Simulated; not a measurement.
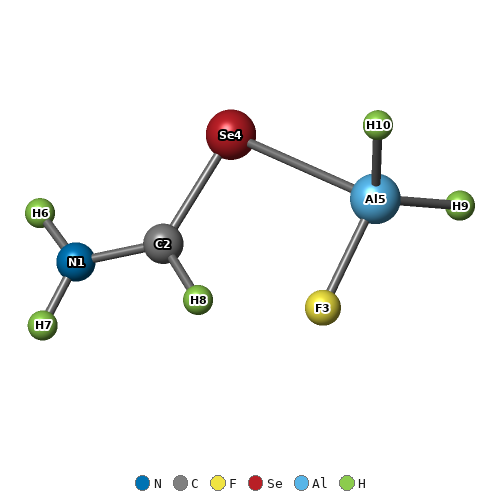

The system is CH₅AlFNSe; the picture shows the reference structure. First axis: dihedral N1–C2–Se4–Al5. Second axis: dihedral H6–N1–C2–Se4. Nothing is relaxed (all other coordinates rigid). The scan uses an 18 × 18 grid. Points are written as (first, second). All energies are given in kJ/mol relative to the lowest grid point. Energies and slopes of some neighbouring points disagree (a jump in structure or state, or too coarse a mesh). All numbers below come from an electronic-structure code, RKS PBE-D4/def2-SVP.

Its coordinates:

```yaml
atoms:
  - { symbol: N, position_ang: [-1.8188, 0.9042, 1.1205] }
  - { symbol: C, position_ang: [-0.7658, 0.3913, 0.4900] }
  - { symbol: F, position_ang: [0.2442, -0.9787, -1.7841] }
  - { symbol: Se, position_ang: [0.9438, 0.4139, 1.0980] }
  - { symbol: Al, position_ang: [1.7972, -0.8639, -1.0329] }
  - { symbol: H, position_ang: [-1.7223, 1.3639, 2.0304] }
  - { symbol: H, position_ang: [-2.7526, 0.8504, 0.7080] }
  - { symbol: H, position_ang: [-0.9436, -0.0936, -0.4928] }
  - { symbol: H, position_ang: [2.7744, 0.2088, -1.7167] }
  - { symbol: H, position_ang: [2.3267, -2.2475, -0.4176] }
```

Range: dihedral N1–C2–Se4–Al5 from −180 to 160°; dihedral H6–N1–C2–Se4 from −180 to 160°.

What landscape does the calculation give?

The lowest grid point is at (−180°, 0°). Some other grid points that lie below all their computed neighbours, which need not make them true minima: (−180°, −180°) (0.04 kJ/mol higher); (40°, 0°) (33 kJ/mol higher); (40°, −180°) (33 kJ/mol higher). The highest grid point, (0°, −80°), lies 256 kJ/mol above the lowest. At the lowest point F3···H8 is 1.97 Å, a hydrogen-bond distance.

| dihedral H6–N1–C2–Se4 ↓, dihedral N1–C2–Se4–Al5 → | −180 | −140 | −100 | −60 | −20 | 20 | 60 | 100 | 140 |
| --- | --- | --- | --- | --- | --- | --- | --- | --- | --- |
| 160 | 12 | 36 | 59 | 47 | 86 | 109 | 45 | 58 | 31 |
| 120 | 95 | 125 | 153 | 126 | 157 | 189 | 119 | 149 | 115 |
| 80 | 142 | 166 | 205 | 172 | 236 | 212 | 173 | 208 | 172 |
| 40 | 46 | 65 | 95 | 73 | 149 | 111 | 80 | 98 | 73 |
| 0 | 0 | 21 | 45 | 35 | 82 | 80 | 36 | 45 | 21 |
| −40 | 46 | 73 | 98 | 80 | 112 | 147 | 74 | 95 | 65 |
| −80 | 142 | 172 | 208 | 173 | 213 | 234 | 172 | 205 | 166 |
| −120 | 95 | 115 | 149 | 119 | 190 | 156 | 126 | 153 | 125 |
| −160 | 12 | 32 | 58 | 45 | 112 | 85 | 47 | 59 | 36 |

The table holds every second grid line.

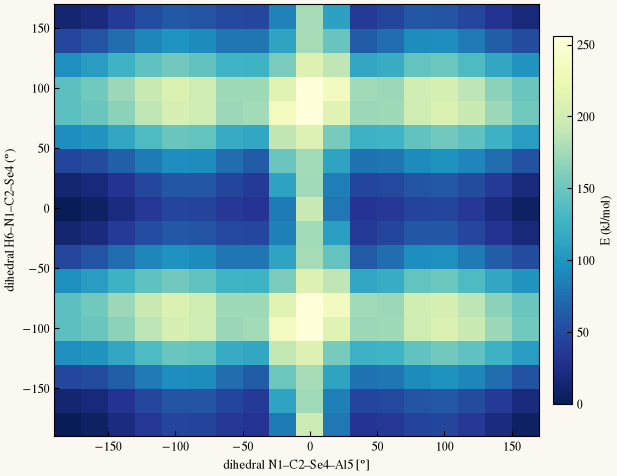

Drawn: one coloured cell a grid point.

Time for the 324 points that were run: 28 min on 1 thread of Arm Neoverse V1, with other jobs on the host.
